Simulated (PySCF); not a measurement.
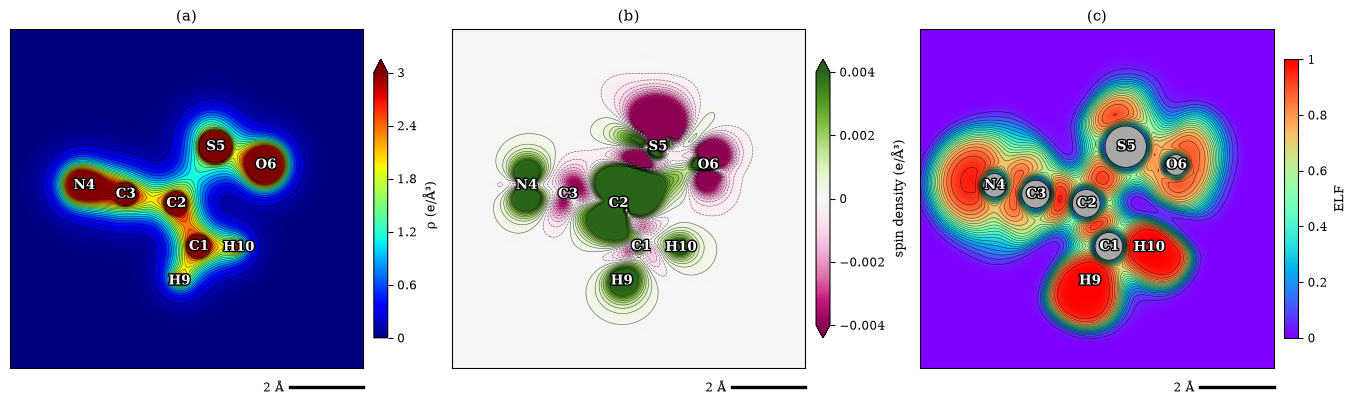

The picture shows: C4H3FNOS (doublet). (a) total electron density; (b) spin density (α minus β); (c) ELF on the plane of atoms C1, C2 and S5. Grey discs cover the atomic cores in the ELF map.

Geometry: GFN2-xTB.

Theory: PySCF 2.14.0, density-fitted response routines, UKS B3LYP, pcH-1 on C F H N O S, non-relativistic, mean-field spin-orbit, GIAO.

The calculation's input:

```
{"job": {"kind": "epr", "basis": "pcH-1"}, "charge": 0, "multiplicity": 2}
C      1.770027     0.008369     0.383072
C      0.666204     0.446172    -0.198774
C      0.246644     1.770210    -0.366137
N     -0.123555     2.844391    -0.524425
S     -0.492555    -0.837501    -0.935201
O      0.113661    -2.117823    -0.606856
C     -1.768142    -0.614038     0.259231
F     -2.626544     0.384834     0.031565
H      2.495517     0.666928     0.831981
H      1.958161    -1.054009     0.419922
H     -2.233995    -1.494865     0.679658
```

Run with:

```sh
OMP_NUM_THREADS=1 python probes_run.py task.json out
```

Q: Read the bonding off the picture.

A: Atoms in the plane: C, N, S, O and H.
C–N (1.15 Å): the density is about 3.6 e/Å³ at the midpoint; the ELF peaks at about 0.85 between the atoms; a short, multiple covalent bond.
C–C (1.32 Å): ρ at the midpoint is about 2.3 e/Å³; the ELF peaks at about 0.90 between the atoms (a short, multiple covalent bond).
S–O (1.45 Å): ρ at the midpoint is about 2.2 e/Å³; the ELF peaks at about 0.80 between the atoms (a short, strongly polar bond).
C–H (1.08 Å): ρ at the midpoint is about 2.1 e/Å³; the ELF climbs to about 1 towards the hydrogen, as it does in any bond to H; an ordinary covalent bond to hydrogen.
C–C (1.40 Å): ρ is about 2 e/Å³ halfway; the ELF peaks at about 0.95 between the atoms: a covalent bond.
The ELF also peaks beside O6, N4 and S5, away from the bonds: non-bonding electrons, paired or unpaired.
The unpaired spin (1 electron) lies mostly on C7 (about 0.7), F8 (about 0.1) and S5 (about 0.1), in electrons by Hirshfeld's partition.

Run time: the PySCF run behind this (11 atoms in its input) took 59 s of wall time on one thread of Arm Neoverse V2, with a peak memory of 0.92 GiB. The host was shared with other jobs, which can slow a run.
